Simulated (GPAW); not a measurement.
**Property calculation, with input and output: C2HF2**

- system: C2HF2, multiplicity 2
- method: OLYP/real-space grid, UKS, dispersion D3(0), scalar-relativistic datasets (GPAW 26.7.0)

The geometry comes from this level: PBE0-D4/def2-TZVP. Figures and captions count atoms from 1; the log counts them from 0 in places.

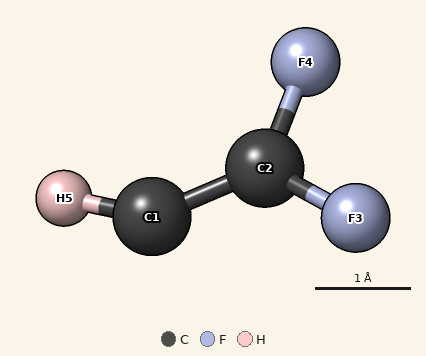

The structure as given in the input (ball-and-stick view, seen at a tilt; atoms are numbered from 1 in the order of the input).

### Key numbers

- outcome: converged
- energy relative to the program's reference atoms: −26.4734 eV
- dispersion energy: −0.004988 hartree
- largest force: 3.601 eV/Å
- dipole moment: 1.14 D
- hardware: 1 thread of Intel Xeon @ 2.70GHz, 189 GiB of memory available, shared host
- wall time: 26 s
- peak memory: 0.29 GiB

Settings chosen away from the usual ones: random set to true. Further notes kept with the run: datasets made with stock radii, not tested. On so coarse a grid the energy depends on the position of the molecule, which gives spurious forces.

### Input file (run.py)
```python
import numpy as np
from ase import Atoms
from ase.calculators.mixing import SumCalculator
from ase.units import Bohr, Debye
from dftd3.ase import DFTD3
from gpaw import GPAW, setup_paths
from gpaw.analyse.hirshfeld import HirshfeldPartitioning
from gpaw.atom.configurations import parameters
from gpaw.atom.generator import Generator

positions_bohr = np.array(
              [[ -0.053290,   1.724753,  -0.028157],
               [  0.309159,  -0.691829,   0.235460],
               [  1.972496,  -1.722863,   1.762170],
               [ -0.930879,  -2.481588,  -0.983225],
               [ -1.203000,   3.032066,  -1.064672]])
atoms = Atoms(['C', 'C', 'F', 'F', 'H'], positions=positions_bohr * Bohr)
atoms.set_cell([9.0, 9.0, 9.0])
atoms.center()
atoms.set_initial_magnetic_moments([1 / len(atoms)] * len(atoms))

for symbol in ['C', 'F', 'H']:
    Generator(symbol, xcname='GGA_X_OPTX+GGA_C_LYP', scalarrel=True, nofiles=True, txt=None).run(**parameters[symbol])
setup_paths.insert(0, '.')

dft = GPAW(mode='fd',
           h=0.22,
           xc='GGA_X_OPTX+GGA_C_LYP',
           occupations={'name': 'fermi-dirac', 'width': 0.0, 'fixmagmom': True},
           maxiter=100,
           symmetry='off',
           random=True,
           legacy_gpaw=True,
           txt='-')
atoms.calc = SumCalculator([DFTD3(method='OLYP', damping='d3zero'), dft])

energy = atoms.get_potential_energy()
print(f'Energy = {energy:.5f} eV')
forces = atoms.get_forces()
print('Forces (eV/Ang)')
for symbol, f in zip(atoms.symbols, forces):
    print(f'{symbol:2} {f[0]:9.4f} {f[1]:9.4f} {f[2]:9.4f}')
dipole = dft.get_dipole_moment(atoms) / Debye
print(f'Dipole = {np.linalg.norm(dipole):.3f} D')
print('Moments:', dft.get_magnetic_moments(atoms).round(3))
hirshfeld = HirshfeldPartitioning(dft)
charges = hirshfeld.get_charges()
volumes = hirshfeld.get_effective_volume_ratios()
for symbol, q, v in zip(atoms.symbols, charges, volumes):
    print(f'{symbol:2} charge {q:7.3f}  volume ratio {v:6.3f}')
```

Launch command:
```bash
python run.py > run.log
```

### The program's output
```
___ ___ ___ _ _ _
 |   |   |_  | | | |
 | | | | | . | | | |
 |__ |  _|___|_____|  26.7.0
 |___|_|

units:  Angstrom and eV
cores:  1
OpenMP: False

Versions:
  Python: 3.12.14
  ASE:    3.29.0
  Numpy:  2.5.5
  Scipy:  1.18.1
  Libxc:  7.0.0

Input parameters:
  h: 0.22
  maxiter: 100
  mode: fd
  occupations: {fixmagmom: True,
                name: fermi-dirac,
                width: 0.0}
  random: True
  symmetry: off
  xc: GGA_X_OPTX+GGA_C_LYP

System changes: positions, numbers, cell, pbc, initial_charges, initial_magmoms

Initialize ...

species:
  C:
    name:    Carbon
    Z:       6.0
    valence: 4
    core:    2
    charge:  0.0  # [|e|]
    file:    C.GGA_X_OPTX+GGA_C_LYP
    compensation charges:
      type: gauss
      rc: 0.20  # [Å]
      lmax: 2
    cutoffs:
      filter: 1.14  # [Å]
      core: 1.14  # [Å]
    projectors
    | kind |    occ | energy [eV] | rcut [Å] |
    |------|--------|-------------|----------|
    |   2s |  2.000 |     -13.806 |    0.635 |
    |   2p |  2.000 |      -5.153 |    0.635 |
    |    s |        |      13.405 |    0.635 |
    |    p |        |      22.059 |    0.635 |
    |    d |        |       0.000 |    0.635 |

    Using partial waves for C as LCAO basis

  F:
    name:    Fluorine
    Z:       9.0
    valence: 7
    core:    2
    charge:  0.0  # [|e|]
    file:    F.GGA_X_OPTX+GGA_C_LYP
    compensation charges:
      type: gauss
      rc: 0.20  # [Å]
      lmax: 2
    cutoffs:
      filter: 1.14  # [Å]
      core: 0.74  # [Å]
    projectors
    | kind |    occ | energy [eV] | rcut [Å] |
    |------|--------|-------------|----------|
    |   2s |  2.000 |     -30.129 |    0.635 |
    |   2p |  5.000 |     -11.093 |    0.635 |
    |    s |        |      -2.917 |    0.635 |
    |    p |        |      16.118 |    0.635 |
    |    d |        |       0.000 |    0.635 |

    Using partial waves for F as LCAO basis

  H:
    name:    Hydrogen
    Z:       1.0
    valence: 1
    core:    0
    charge:  0.0  # [|e|]
    file:    H.GGA_X_OPTX+GGA_C_LYP
    compensation charges:
      type: gauss
      rc: 0.15  # [Å]
      lmax: 2
    cutoffs:
      filter: 0.85  # [Å]
      core: 0.53  # [Å]
    projectors
    | kind |    occ | energy [eV] | rcut [Å] |
    |------|--------|-------------|----------|
    |   1s |  1.000 |      -6.487 |    0.476 |
    |    s |        |      20.724 |    0.476 |
    |    p |        |       0.000 |    0.476 |

    Using partial waves for H as LCAO basis

Reference energy: -7502.533604  # eV

Spin-polarized calculation.
Initial magnetic moment: 1.000000

Convergence criteria:
 Maximum [total energy] change in last 3 cyles: 0.0005 eV / valence electron
 Maximum integral of absolute [dens]ity change: 0.0001 electrons / valence electron
 Maximum integral of absolute [eigenst]ate change: 4e-08 eV^2 / valence electron
 Maximum number of scf [iter]ations: 100
 (Square brackets indicate name in SCF output, whereas a 'c' in
 the SCF output indicates the quantity has converged.)

Symmetries present (total): 1

  ( 1  0  0)
  ( 0  1  0)
  ( 0  0  1)

1 k-point (Gamma)
1 k-point in the irreducible part of the Brillouin zone
       k-points in crystal coordinates                weights
   0:     0.00000000    0.00000000    0.00000000          1/1

Wave functions: Uniform real-space grid
  Kinetic energy operator: 6*3+1=19 point O(h^6) finite-difference Laplacian
  ScaLapack parameters: grid=1x1, blocksize=None
  Wavefunction extrapolation:
    Improved wavefunction reuse through dual PAW basis

Occupation numbers: Fixed magnetic moment: 1.000
# Zero width

Eigensolver
   Davidson(niter=2)

Densities:
  Coarse grid: 40*40*40 grid
  Fine grid: 80*80*80 grid
  Total Charge: 0.000000

Density mixing:
  Method: fullspin
  Backend: msr1
  Linear mixing parameter: 0.05
  old densities: 10
  Width of damping distribution: 1.1
  Damping of long wavelength oscillations: 1  # (no daming)

Hamiltonian:
  XC and Coulomb potentials evaluated on a 80*80*80 grid
  Using the GGA_X_OPTX+GGA_C_LYP Exchange-Correlation functional
  Interpolation: tri-quintic (5. degree polynomial)
  Poisson solver: FastPoissonSolver using
    Stencil: 6*3+1=19 point O(h^6) finite-difference Laplacian
    FFT axes: []
    FST axes: [np.int64(0), np.int64(1), np.int64(2)]

XC parameters: GGA_X_OPTX+GGA_C_LYP with 2 nearest neighbor stencil

Memory estimate:
  Process memory now: 166.86 MiB
  Calculator: 65.24 MiB
    Density: 27.30 MiB
      Arrays: 16.40 MiB
      Localized functions: 1.84 MiB
      Mixer: 9.05 MiB
    Hamiltonian: 12.34 MiB
      Arrays: 12.19 MiB
      XC: 0.00 MiB
      Poisson: 0.00 MiB
      vbar: 0.15 MiB
    Wavefunctions: 25.61 MiB
      Arrays psit_nG: 15.39 MiB
      Eigensolver: 9.98 MiB
      Projections: 0.01 MiB
      Projectors: 0.22 MiB

Total number of cores used: 1

Number of atoms: 5
Number of atomic orbitals: 17
Number of bands in calculation: 17
Number of valence electrons: 23
Bands to converge: occupied

... initialized

Initializing position-dependent things.

Density initialized from atomic densities
Creating initial wave functions:
  17 bands from LCAO basis set

       .---------------------.
      /|                     |
     / |                     |
    /  |                     |
   /   |                     |
  /    |                     |
 *     |                     |
 |     |                     |
 |     |      HCF            |
 |     |       C             |
 |     |    F                |
 |     .---------------------.
 |    /                     /
 |   /                     /
 |  /                     /
 | /                     /
 |/                     /
 *---------------------*

Atomic positions and initial magnetic moments

Positions:
   0 C      4.268200    5.267050    4.300550    ( 0.0000,  0.0000,  0.2000)
   1 C      4.460000    3.988250    4.440050    ( 0.0000,  0.0000,  0.2000)
   2 F      5.340200    3.442650    5.247950    ( 0.0000,  0.0000,  0.2000)
   3 F      3.803800    3.041150    3.795150    ( 0.0000,  0.0000,  0.2000)
   4 H      3.659800    5.958850    3.752050    ( 0.0000,  0.0000,  0.2000)

Unit cell:
           periodic     x           y           z      points  spacing
  1. axis:    no     9.000000    0.000000    0.000000    40     0.2250
  2. axis:    no     0.000000    9.000000    0.000000    40     0.2250
  3. axis:    no     0.000000    0.000000    9.000000    40     0.2250

  Lengths:   9.000000   9.000000   9.000000
  Angles:   90.000000  90.000000  90.000000

Effective grid spacing dv^(1/3) = 0.2250

iter:   1 00:00:02   -27.436714                   +0.9978
iter:   2 00:00:04   -27.373510   +0.12  -0.88    +0.9979
iter:   3 00:00:05   -26.389986   +0.18  -0.91    +0.9992
iter:   4 00:00:06   -26.463766   -0.28  -1.32    +0.9997
iter:   5 00:00:07   -26.330674   -0.47  -1.48    +0.9999
iter:   6 00:00:09   -26.334987   -1.32  -2.04    +1.0000
iter:   7 00:00:10   -26.337974c  -1.82  -2.33    +1.0000
iter:   8 00:00:11   -26.337800c  -2.06  -2.46    +1.0000
iter:   9 00:00:12   -26.337514c  -2.62  -2.76    +1.0000
iter:  10 00:00:13   -26.337644c  -2.96  -3.17    +1.0000
iter:  11 00:00:14   -26.337645c  -3.52  -3.36    +1.0000
iter:  12 00:00:15   -26.337661c  -3.76  -3.66    +1.0000
iter:  13 00:00:16   -26.337663c  -4.33  -3.87    +1.0000
iter:  14 00:00:17   -26.337664c  -4.58  -4.26c   +1.0000
iter:  15 00:00:17   -26.337665c  -5.18  -4.44c   +1.0000
iter:  16 00:00:18   -26.337665c  -5.35  -4.43c   +1.0000
iter:  17 00:00:19   -26.337666c  -5.96  -4.75c   +1.0000
iter:  18 00:00:20   -26.337666c  -6.29  -4.92c   +1.0000
iter:  19 00:00:21   -26.337666c  -6.89  -5.27c   +1.0000
iter:  20 00:00:22   -26.337666c  -6.77  -5.13c   +1.0000
iter:  21 00:00:23   -26.337666c  -7.51c -5.14c   +1.0000

Converged after 21 iterations.

Dipole moment: (-0.111129, 0.186645, -0.097851) |e|*Ang

Total magnetic moment: (0.000000, 0.000000, 1.000000)
Local magnetic moments:
   0 C  ( 0.000000,  0.000000,  0.329066)
   1 C  ( 0.000000,  0.000000, -0.018974)
   2 F  ( 0.000000,  0.000000,  0.013271)
   3 F  ( 0.000000,  0.000000,  0.038776)
   4 H  ( 0.000000,  0.000000,  0.001254)

Energy contributions relative to reference atoms: (reference = -7502.533604)

Kinetic:        +35.674646
Potential:      -37.014154
External:        +0.000000
XC:             -26.830567
Entropy (-ST):   +0.000000
Local:           +1.832409
SIC:             +0.000000
--------------------------
Free energy:    -26.337666
Extrapolated:   -26.337666

Spin contamination: 0.077235 electrons
                   Up                     Down
 Band  Eigenvalues  Occupancy  Eigenvalues  Occupancy
    0    -32.88750    1.00000    -32.83734    1.00000
    1    -31.27127    1.00000    -31.20085    1.00000
    2    -19.84071    1.00000    -19.26684    1.00000
    3    -16.02529    1.00000    -15.80704    1.00000
    4    -14.57540    1.00000    -14.44753    1.00000
    5    -13.22273    1.00000    -12.92447    1.00000
    6    -12.90972    1.00000    -12.82513    1.00000
    7    -10.91660    1.00000    -10.82532    1.00000
    8    -10.84115    1.00000    -10.72619    1.00000
    9    -10.37129    1.00000    -10.28459    1.00000
   10     -6.77704    1.00000     -6.38382    1.00000
   11     -6.75328    1.00000     -4.21279    0.00000
   12     -0.62507    0.00000     -0.44316    0.00000
   13     -0.24516    0.00000     -0.21992    0.00000
   14      0.75552    0.00000      0.83702    0.00000
   15      1.46990    0.00000      1.58804    0.00000
   16      1.72150    0.00000      1.86925    0.00000

Fermi levels: -2.41893, -5.29830

Energy = -26.47339 eV

Forces in eV/Ang:
  0 C     0.00246    0.37646   -0.15641
  1 C     0.10332    0.60402    0.13087
  2 F     2.49156   -2.27259   -1.22715
  3 F     0.50322   -0.33698    0.99820
  4 H    -0.01719    0.04553   -0.02594

Forces (eV/Ang)
C    -0.0020    0.4049   -0.1597
C     0.1102    0.5902    0.1368
F     2.5101   -2.2816   -1.2100
F     0.4869   -0.3403    0.9828
H    -0.0217    0.0432   -0.0303
Dipole = 1.144 D
Moments: [ 0.329 -0.019  0.013  0.039  0.001]
C  charge  -0.096  volume ratio  0.845
C  charge   0.136  volume ratio  0.863
F  charge  -0.055  volume ratio  0.923
F  charge  -0.057  volume ratio  0.920
H  charge   0.072  volume ratio  0.637
```
